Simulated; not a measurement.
# linear W chain: period, moment and channels by functional

Wanted: the relaxed geometry and the open channels of the linear W chain, by several methods.

Program: an electronic-structure code. Level of theory: DFT PBE, plane waves, PAW; relaxation of a chain's period, in the first sound run; inputs show where later runs differ. Results are calculated unless marked as measured.

## 1. The starting structure

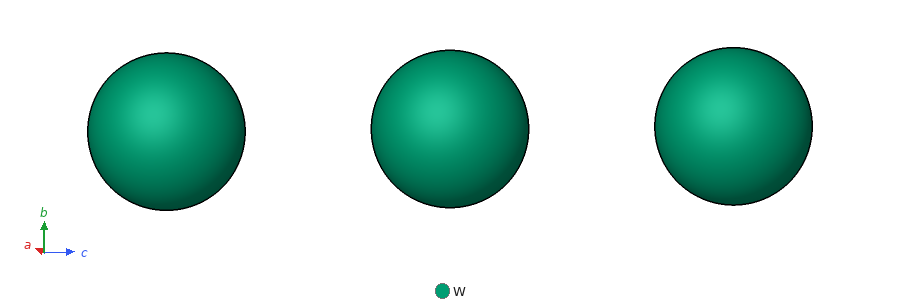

The starting structure, seen from the side, with the c axis across the page (tungsten teal). 1×1×2 cells are drawn. Some periodic images of atoms are drawn too.

The cell holds 1 atom: 1 W. Its edges and angles: a = 7.500 Å, b = 7.500 Å, c = 3.013 Å, α = 90.0°, β = 90.0°, γ = 90.0°. Vacuum lies along a and b. The structure's axis is c.

## 2. Relaxing the period, level PBE, cutoff 420 eV

Band widths follow the bond lengths, so the chain is relaxed first. The atoms and the third cell vector are free; the box across stays fixed as vacuum. Moments are seeded so that a magnetic state can form if it lies lower. A Fermi-Dirac smearing is set since the result may be a metal. The pressure printed is a third of the stress's trace over the whole box, vacuum included; only the stress along the axis is relaxed.

input.yaml reads:

```yaml
crystal:
  lattice:
    - [7.5, 0.0, 0.0]
    - [0.0, 7.5, 0.0]
    - [0.0, 0.0, 3.0132]
  atoms:
    - { symbol: W, position: [0.5, 0.5, 0.0], spin: 2.0 }
magnetization:
  spin_polarized: true
kpoints:
  mp_grid: { grid: [1, 1, 27] }
scf:
  occupations: { method: fermi_dirac, width: 0.05 }
hamiltonian:
  xc: pbe
relax:
  cell: { fix: [a, b, alpha, beta, gamma] }
  max_steps: 60
```

Command:

```sh
> dft run input.yaml --threads 4 --pin off --max-ram 8192MiB --backend cpu --events-out ev --progress --plain --runs-dir out
```

Numbers of over 12 decimals in the logs are rounded to 6 here.

What it wrote:

```text
Engine: dft, aarch64-unknown-linux-gnu
Pseudopotentials: kind: paw
Pseudopotential: W, paw, valence charge 14, recommended cutoff 420 eV (normal), W.paw
Functional definition: PBE
  parameter kappa = 0.804
  parameter beta = 0.066725
  exchange = pbe_x(kappa = kappa, mu = beta*pi^2/3)
  correlation = pbe_c(beta = beta)
Crystal: 1 atoms, lattice volume = 169.493 Å³
Basis set: ecut = 420 eV, 3323 PW (Γ), exchange–correlation on 108×108×48 points (8 copies of the dense FFT grid, shifted against one another)
Bands: 12, of which v1, the nominal top of the filled ones, is band 7 counted from 1 (6 counted from 0)
Symmetry: 16 space group operations
Space group: P4/mmm (ITA 123), of the structure as read, at distance tolerance 5.5e-5 Å
Magnetic group: BNS 123.339 (UNI 999), of the structure as read, at distance tolerance 5.5e-5 Å
k-points: 14 of 27
Non-local potential: W, projectors of the file, l = 0: 3, l = 1: 2, l = 2: 2, l = 3: 1
PAW form: soft (Blöchl's): semilocal exchange-correlation on the pseudo side does not see the compensation charge
PAW one-centre angular grid: W, 590 points (default); XC on 64 Gauss nodes
Initial density: superposition of atomic densities (neutral atoms: chi_scale 0, normalization atom)
Starting moments: Σ|m| = 2 μB on 1 of 1 site
Initial wavefunctions: pseudopotential atomic-orbital guess
Functional: x = pbe(κ = 0.804, μ = 0.219515), c = pbe(β = 0.066725)
iter 1 solved again at ethr=2.50e-3 eV; its pass at ethr=3.10e-3 eV (dr2=3.50e-1 eV) is discarded
SCF iter   1: F=—  HF=-10377.407496 eV  |F-HF|=—  |Δ(HF+E_count)|=         —  Δρ=1.26e-2 (↑5.89e-3 ↓1.26e-2)  dr2=3.57e-1  dr2_m=1.05e-1  M=2.446 μB ∫|m|=2.446 μB  β_m=0.30  ethr=2.50e-3  ⟨swp⟩=1.0  Hψ=2381  notcnv=0
Mixer restart at iter 1: flushing history
preconditioner: auto → LDOS  [metal: Δε(μ)=0.050 eV  Ē_g=3.305 eV  σ=0.050 eV  W_gap=0.24  n_scr=12 (ndim 8)  ℏωp=7.0 eV  f_vac=0.606  D(μ)=5.45/eV (n_scr^D=42)]
spin=Collinear: LDOS preconditioning applied to the charge; magnetization (m = ρ↑ − ρ↓) channel mixes plain (no charge-response kernel on spin).
SCF iter   2: F=—  HF=-10377.445741 eV  |F-HF|=—  |Δ(HF+E_count)|=   3.82e-2  Δρ=9.43e-3 (↑6.07e-3 ↓9.43e-3)  dr2=1.58e-1  dr2_m=7.77e-2  M=2.594 μB ∫|m|=2.594 μB  β_m=0.64  ethr=2.50e-3  ⟨swp⟩=1.5  Hψ=370  notcnv=0
SCF iter   3: F=—  HF=-10377.892143 eV  |F-HF|=—  |Δ(HF+E_count)|=         —  Δρ=1.53e-2 (↑1.53e-2 ↓1.29e-2)  dr2=1.03e-1  dr2_m=2.78e-1  M=4.028 μB ∫|m|=4.028 μB  β_m=1.00  ethr=1.13e-3  ⟨swp⟩=3.0  Hψ=705  notcnv=0
Mixer restart at iter 3: flushing history
SCF iter   4: F=—  HF=-10377.936932 eV  |F-HF|=—  |Δ(HF+E_count)|=   4.48e-2  Δρ=2.97e-3 (↑2.97e-3 ↓2.20e-3)  dr2=2.26e-2  dr2_m=5.29e-3  M=4.263 μB ∫|m|=4.263 μB  β_m=0.64  ethr=3.57e-4  ⟨swp⟩=2.8  Hψ=809  notcnv=0  defer=8
SCF iter   5: F=—  HF=-10377.939987 eV  |F-HF|=—  |Δ(HF+E_count)|=   3.05e-3  Δρ=1.92e-3 (↑1.70e-3 ↓1.92e-3)  dr2=8.67e-4  dr2_m=4.78e-3  M=4.363 μB ∫|m|=4.363 μB  β_m=0.75  ethr=1.61e-4  ⟨swp⟩=2.4  Hψ=721  notcnv=0  defer=10
SCF iter   6: F=—  HF=-10377.944467 eV  |F-HF|=—  |Δ(HF+E_count)|=   4.48e-3  Δρ=8.91e-4 (↑8.17e-4 ↓8.91e-4)  dr2=1.35e-4  dr2_m=1.08e-3  M=4.403 μB ∫|m|=4.403 μB  β_m=0.88  ethr=6.19e-6  ⟨swp⟩=2.1  Hψ=623  notcnv=0  defer=11
SCF iter   7: F=—  HF=-10377.946323 eV  |F-HF|=—  |Δ(HF+E_count)|=   1.86e-3  Δρ=4.95e-4 (↑4.95e-4 ↓4.48e-4)  dr2=2.50e-5  dr2_m=3.40e-4  M=4.458 μB ∫|m|=4.458 μB  β_m=0.94  ethr=9.64e-7  ⟨swp⟩=2.4  Hψ=641  notcnv=0  defer=11
SCF iter   8: F=—  HF=-10377.946751 eV  |F-HF|=—  |Δ(HF+E_count)|=   4.28e-4  Δρ=3.87e-4 (↑3.87e-4 ↓3.44e-4)  dr2=2.39e-5  dr2_m=2.04e-4  M=4.501 μB ∫|m|=4.501 μB  β_m=0.55  ethr=1.79e-7  ⟨swp⟩=2.3  Hψ=621  notcnv=0  defer=11
SCF iter   9: F=-10377.947163 eV  HF=-10377.947152 eV  |F-HF|=1.10e-5  |Δ(HF+E_count)|=   4.02e-4  Δρ=1.37e-4 (↑1.37e-4 ↓1.13e-4)  dr2=1.58e-5  dr2_m=1.88e-5  M=4.587 μB ∫|m|=4.587 μB  β_m=0.85  ethr=1.71e-7  ⟨swp⟩=3.5  Hψ=777  notcnv=0  defer=11
SCF iter  10: F=-10377.947187 eV  HF=-10377.947178 eV  |F-HF|=8.94e-6  |Δ(HF+E_count)|=   2.58e-5  Δρ=4.91e-5 (↑4.91e-5 ↓4.72e-5)  dr2=7.49e-7  dr2_m=3.34e-6  M=4.596 μB ∫|m|=4.596 μB  β_m=0.92  ethr=1.13e-7  ⟨swp⟩=2.4  Hψ=612  notcnv=0  defer=11
SCF iter  11: F=-10377.947192 eV  HF=-10377.947192 eV  |F-HF|=1.70e-7  |Δ(HF+E_count)|=   1.39e-5  Δρ=3.27e-5 (↑3.27e-5 ↓2.74e-5)  dr2=1.44e-7  dr2_m=1.38e-6  M=4.609 μB ∫|m|=4.609 μB  β_m=0.96  ethr=5.35e-9  ⟨swp⟩=3.5  Hψ=718  notcnv=0  defer=11
SCF iter  12: F=-10377.947193 eV  HF=-10377.947193 eV  |F-HF|=2.48e-8  |Δ(HF+E_count)|=   9.47e-7  Δρ=8.69e-6 (↑8.69e-6 ↓7.62e-6)  dr2=1.59e-8  dr2_m=1.01e-7  M=4.604 μB ∫|m|=4.604 μB  β_m=0.91  ethr=1.03e-9  ⟨swp⟩=3.4  Hψ=698  notcnv=0  defer=11
SCF iter  13: F=-10377.947193 eV  HF=-10377.947193 eV  |F-HF|=1.18e-9  |Δ(HF+E_count)|=   6.08e-8  Δρ=2.17e-6 (↑2.17e-6 ↓2.02e-6)  dr2=1.25e-9  dr2_m=6.59e-9  M=4.605 μB ∫|m|=4.605 μB  β_m=0.96  ethr=1.13e-10  ⟨swp⟩=2.3  Hψ=557  notcnv=0  defer=11
SCF iter  14: F=-10377.947193 eV  HF=-10377.947193 eV  |F-HF|=2.51e-10  |Δ(HF+E_count)|=   4.50e-9  Δρ=4.01e-7 (↑4.01e-7 ↓3.53e-7)  dr2=7.69e-11  dr2_m=2.05e-10  M=4.605 μB ∫|m|=4.605 μB  ethr=8.91e-12  ⟨swp⟩=1.1  Hψ=1011  notcnv=0
at 1 of the mixer's solves, the last at iteration 8, it left a direction of its history that read negative out of its fit and stepped the other way along it
SCF 1 converged in 14 iterations: F = -10377.947193 eV  dr2 = 7.69e-11
  greatest PAW one-centre occupation: 1.000 electrons in one spin orbital (limit 2), on the W atom at site 0 (counted from 0), in its partial waves of l = 0
relax step   1: F+E_penalty+E_count = -10377.94719322 eV  Δ(F+E_penalty+E_count) = +0.000e0 eV  max|allowed force component| = 0.000e0 eV/Å  Δτ_max = 0.0000 Å  P = -1.013 GPa  Ω = 169.493 Å³  fix = [a, b, alpha, beta, gamma]  reactions: a -0.145, b -0.145 GPa  (14 SCF iters, dr2 threshold 1.00e-7 eV, accepted)
Crystal: 1 atoms, lattice volume = 161.673 Å³
Basis set: ecut = 420 eV, 3145 PW (Γ), exchange–correlation on 108×108×48 points (8 copies of the dense FFT grid, shifted against one another)
Initial density: handed on by an earlier stage of this run
Starting moments: Σ|m| = 2 μB on 1 of 1 site; this step starts from the density that it was given
Initial wavefunctions: those handed on with the density
iter 1 solved again at ethr=5.91e-5 eV; its pass at ethr=3.10e-3 eV (dr2=8.27e-3 eV) is discarded
[...]
SCF iter  10: F=-10378.365919 eV  HF=-10378.365919 eV  |F-HF|=1.27e-10  |Δ(HF+E_count)|=   3.55e-8  Δρ=1.22e-6 (↑1.22e-6 ↓5.86e-7)  dr2=1.27e-9  dr2_m=9.10e-10  M=2.985 μB ∫|m|=2.985 μB  ethr=1.38e-10  ⟨swp⟩=2.1  Hψ=1074  notcnv=0
SCF 3 converged in 10 iterations: F = -10378.365919 eV  dr2 = 1.27e-9
relax step   3: F+E_penalty+E_count = -10378.36591851 eV  Δ(F+E_penalty+E_count) = -2.359e-1 eV  max|allowed force component| = 0.000e0 eV/Å  Δτ_max = 0.0000 Å  P = -1.788 GPa  Ω = 153.410 Å³  energy of the carried Pulay correction = +5.304e-4 eV  fix = [a, b, alpha, beta, gamma]  reactions: a -0.169, b -0.169 GPa  (10 SCF iters, dr2 threshold 1.00e-7 eV, accepted)
[...]
relax step   4: F+E_penalty+E_count = -10378.67958163 eV  Δ(F+E_penalty+E_count) = -3.137e-1 eV  max|allowed force component| = 0.000e0 eV/Å  Δτ_max = 0.0000 Å  P = -2.135 GPa  Ω = 145.147 Å³  energy of the carried Pulay correction = +8.392e-4 eV  fix = [a, b, alpha, beta, gamma]  reactions: a -0.220, b -0.220 GPa  (9 SCF iters, dr2 threshold 1.00e-7 eV, accepted)
[...]
relax step   5: F+E_penalty+E_count = -10378.96081451 eV  Δ(F+E_penalty+E_count) = -2.812e-1 eV  max|allowed force component| = 0.000e0 eV/Å  Δτ_max = 0.0000 Å  P = -2.225 GPa  Ω = 136.885 Å³  energy of the carried Pulay correction = +1.178e-3 eV  fix = [a, b, alpha, beta, gamma]  reactions: a -0.232, b -0.232 GPa  (30 SCF iters, dr2 threshold 1.00e-7 eV, accepted)
[...]
relax step   6: F+E_penalty+E_count = -10379.12413765 eV  Δ(F+E_penalty+E_count) = -1.633e-1 eV  max|allowed force component| = 0.000e0 eV/Å  Δτ_max = 0.0000 Å  P = -0.059 GPa  Ω = 128.622 Å³  energy of the carried Pulay correction = +1.551e-3 eV  fix = [a, b, alpha, beta, gamma]  reactions: a -0.231, b -0.231 GPa  (11 SCF iters, dr2 threshold 1.00e-7 eV, accepted)
[...]
relax step   7: F+E_penalty+E_count = -10379.12440007 eV  Δ(F+E_penalty+E_count) = -2.624e-4 eV  max|allowed force component| = 0.000e0 eV/Å  Δτ_max = 0.0000 Å  P = -0.166 GPa  Ω = 128.984 Å³  energy of the carried Pulay correction = +1.534e-3 eV  fix = [a, b, alpha, beta, gamma]  reactions: a -0.231, b -0.231 GPa  (11 SCF iters, dr2 threshold 1.00e-7 eV, accepted)
Basis set: ecut = 420 eV, 2511 PW (Γ), exchange–correlation on 108×108×32 points (8 copies of the dense FFT grid, shifted against one another)
Initial wavefunctions: pseudopotential atomic-orbital guess (no wavefunctions were taken with the density)
iter 1 solved again at ethr=1.04e-7 eV; its pass at ethr=3.10e-3 eV (dr2=1.46e-5 eV) is discarded
SCF iter   1: F=—  HF=-10379.123826 eV  |F-HF|=—  |Δ(HF+E_count)|=         —  Δρ=5.56e-5 (↑5.56e-5 ↓5.56e-5)  dr2=2.25e-6  dr2_m=8.28e-12  M=0.000 μB ∫|m|=0.000 μB  β_m=0.65  ethr=1.04e-7  ⟨swp⟩=3.6  Hψ=3085  notcnv=0
preconditioner: auto → LDOS  [metal: Δε(μ)=0.063 eV  Ē_g=5.235 eV  σ=0.050 eV  W_gap=0.30  n_scr=8 (ndim 8)  ℏωp=8.0 eV  f_vac=0.625  D(μ)=2.96/eV (n_scr^D=20)]
spin=Collinear: LDOS preconditioning applied to the charge; magnetization (m = ρ↑ − ρ↓) channel mixes plain (no charge-response kernel on spin).
SCF iter   2: F=—  HF=-10379.123827 eV  |F-HF|=—  |Δ(HF+E_count)|=   8.96e-7  Δρ=2.00e-5 (↑2.00e-5 ↓1.99e-5)  dr2=3.33e-7  dr2_m=2.68e-12  M=0.000 μB ∫|m|=0.000 μB  β_m=0.61  ethr=1.61e-8  ⟨swp⟩=2.0  Hψ=536  notcnv=0
SCF iter   3: F=—  HF=-10379.123828 eV  |F-HF|=—  |Δ(HF+E_count)|=   2.80e-7  Δρ=3.57e-6 (↑3.57e-6 ↓3.55e-6)  dr2=1.75e-8  dr2_m=7.66e-13  M=0.000 μB ∫|m|=0.000 μB  β_m=0.72  ethr=2.38e-9  ⟨swp⟩=2.6  Hψ=541  notcnv=0
SCF iter   4: F=—  HF=-10379.123828 eV  |F-HF|=—  |Δ(HF+E_count)|=   9.78e-8  Δρ=9.56e-7 (↑9.52e-7 ↓9.56e-7)  dr2=1.92e-9  dr2_m=2.63e-13  M=0.000 μB ∫|m|=0.000 μB  β_m=0.81  ethr=1.25e-10  ⟨swp⟩=2.0  Hψ=424  notcnv=0
SCF iter   5: F=—  HF=-10379.123828 eV  |F-HF|=—  |Δ(HF+E_count)|=   4.35e-9  Δρ=2.81e-7 (↑2.80e-7 ↓2.81e-7)  dr2=2.47e-10  dr2_m=8.36e-14  M=0.000 μB ∫|m|=0.000 μB  β_m=0.84  ethr=1.37e-11  ⟨swp⟩=2.1  Hψ=447  notcnv=0
SCF iter   6: F=—  HF=-10379.123828 eV  |F-HF|=—  |Δ(HF+E_count)|=   8.00e-9  Δρ=8.83e-8 (↑8.64e-8 ↓8.83e-8)  dr2=1.07e-11  dr2_m=3.71e-14  M=0.000 μB ∫|m|=0.000 μB  β_m=0.86  ethr=1.76e-12  ⟨swp⟩=2.0  Hψ=426  notcnv=0
SCF iter   7: F=-10379.123828 eV  HF=-10379.123828 eV  |F-HF|=1.09e-11  |Δ(HF+E_count)|=  8.19e-11  Δρ=2.37e-8 (↑2.37e-8 ↓2.37e-8)  dr2=5.96e-13  dr2_m=5.35e-15  M=0.000 μB ∫|m|=0.000 μB  ethr=1.00e-12  ⟨swp⟩=4.2  Hψ=1291  notcnv=0
the starting moments were not kept: the SCF closed with an absolute magnetisation of 1.5e-6 μB, where they sum to 2 μB in size (1 site). That is at most 0.1 of that sum. Measured as dr2_m measures the in/out step, that magnetisation stands 5.2e-13 eV from none, at or under the dr2_threshold of 1.0e-11 eV: it is no larger than a step whose dr2_m would equal this threshold.
SCF 8 converged in 7 iterations: F = -10379.123828 eV  dr2 = 5.96e-13
relax step   8: F+E_penalty+E_count = -10379.12382760 eV  Δ(F+E_penalty+E_count) = +5.725e-4 eV  max|allowed force component| = 0.000e0 eV/Å  Δτ_max = 0.0000 Å  P = -0.170 GPa  Ω = 128.984 Å³  fix = [a, b, alpha, beta, gamma]  reactions: a -0.234, b -0.234 GPa  stress off target by 4.33e-2 GPa on what of the cell is left free  SCF on the basis re-selected at this cell (its energy is not comparable with the rows above)  (7 SCF iters)
basis re-selected at this cell: Δ(F+E_penalty+E_count) = +5.725e-4 eV, ΔP = -0.004 GPa vs the last step (what re-selecting the basis moved, of the pressure what is left beyond the Pulay correction that the steps carried, after the strain that the cell walked since its last selection, with what the two solves' SCF thresholds leave and, on support functions, any second-order correction that the steps lacked; it is no measure of the basis error at this ecutwfc). The dense FFT grid was sized anew with the basis: this SCF ran on 54×54×16 points, the steps before it on 54×54×24, so part of this shift can come from that change (see relax.cell in the input reference). [rest of the remark cut]
SCF converged after 7 iterations
Magnetization: 0.0000 μB (7.0000 up, 7.0000 down)
Absolute magnetization: 0.0000 μB (∫|ρ↑−ρ↓|, with the PAW one-centre terms)
Spin contamination: 0.0000 ħ² per cell (⟨S²⟩ above its minimum at these occupations)
Per-site moments (μB) at R_I (Å): [(8.465123535009147e-7, 0.945882)]
Free energy (F): -10379.123828 eV
Harris-Foulkes:  -10379.123828 eV  (|F-HF|=1.09e-11)
Internal energy: -10379.100189 eV  (E = F + TS)
E sigma→0 (E₀):  -10379.112008 eV
Entropy (-TS):   -0.023638 eV (-23.638 meV/atom)
Fermi energy:    -1.338717 eV
--- Per-component energies (eV) ---
  E_band       = -403.685229
  E_kinetic    = 445.741416
  E_local      = -2919.809226  (includes V_loc(G=0)·N_el)
  E_nonlocal   = 6.672471
  E_hartree    = 1210.700819
  E_xc         = -261.468049
  E_vxc        = -231.490145  (∫ρ·V_xc dr)
  E_paw        = -8563.764540  (= ΣΔE_a)
  E_vpaw       = -126.201320  (= ΣTr[D̂ρ^β])
  E_aug_tail   = -0.000061  (compensation charges beyond the density's cutoff)
  E_ewald      = -297.173018
  E_smearing   = -0.023638  (= −TS)
  E_closure    = 0.000000  (closes the sum)
  Σ components = -10379.123828   (vs F -10379.123828, Δ=0.00e0)
--- Forces (eV/Å), atoms counted from 1 ---
  atom   1  W      0.00000000     0.00000000     0.00000000
  max |Σ_I F_I| component: 1.01e-28 eV/Å
--- Stress (GPa, compression-positive) ---
       -0.233798       0.000000       0.000000
        0.000000      -0.233798       0.000000
        0.000000       0.000000      -0.043330
  P = ⅓ Tr σ = -0.1703 GPa (-1.703 kbar)
--- Relaxed structure (7 steps of the walk, 7 accepted, 1 SCFs on fresh bases) ---
  F+E_penalty+E_count = -10379.12382760 eV   max|allowed force component| = 0.000e0 eV/Å   (the final SCF, on the basis selected at the relaxed cell)
  cell:  # Å, volume = 128.9839 Å³
    - [7.5, 0.0, 0.0]
    - [0.0, 7.5, 0.0]
    - [0.0, 0.0, 2.293047]
  atoms:
    - { symbol: W, position: [0.5, 0.5, 0.0] }
```

Wall time 13 s (4 threads of Arm Neoverse V2, shared host); peak memory 0.42 GiB.

The steps of the relaxation:

```csv
step,energy less that of the first step (eV),largest force component (eV/Å),pressure (GPa),volume (Å³)
1,0.0000,0.0000,-1.01,169.49
2,-0.1828,0.0000,-1.52,161.67
3,-0.4187,0.0000,-1.79,153.41
4,-0.7324,0.0000,-2.14,145.15
5,-1.0136,0.0000,-2.22,136.88
6,-1.1769,0.0000,-0.06,128.62
7,-1.1772,0.0000,-0.17,128.98
8*,-1.1766,0.0000,-0.17,128.98
```

Relaxation steps marked * repeat the geometry before them on a plane-wave basis chosen anew for their cell, so energy and pressure can jump there.

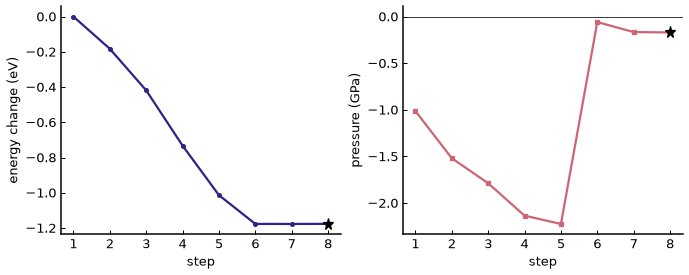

Energy and pressure along the relaxation. Stars mark steps on a basis chosen anew.

```
cell as run  before  after   change
      c (Å)   3.013  2.293  -23.9 %
```

The relaxed structure:

```cif
data_structure
_symmetry_space_group_name_H-M 'P 1'
_symmetry_Int_Tables_number 1
_cell_length_a 7.5000
_cell_length_b 7.5000
_cell_length_c 2.2930
_cell_angle_alpha 90.000
_cell_angle_beta 90.000
_cell_angle_gamma 90.000
_cell_volume 128.98
loop_
_atom_site_label
_atom_site_type_symbol
_atom_site_fract_x
_atom_site_fract_y
_atom_site_fract_z
_atom_site_occupancy
W1 W 0.50000 0.50000 0.00000 1
```

This step gave:

- energy at zero smearing: -10379.1120 eV
- cell length along the wire: 2.293 Å

The cell's length comes to 2.293 Å with no moment. That is -24 % against the start, more than a small adjustment.

The cell shrank by 23.9 % in its periodic edges.

(Part 1 of 3 ends here.)

[Logs are printed without paths, hosts, clocks, repeated set-up lines and the standing remarks that a program may print on its own settings, such as how far it seeks lower states.]

[Hosts, paths, dates, database ids (printed as entryN), source tags and the programs' standing remarks are cut or masked in the printed files.]
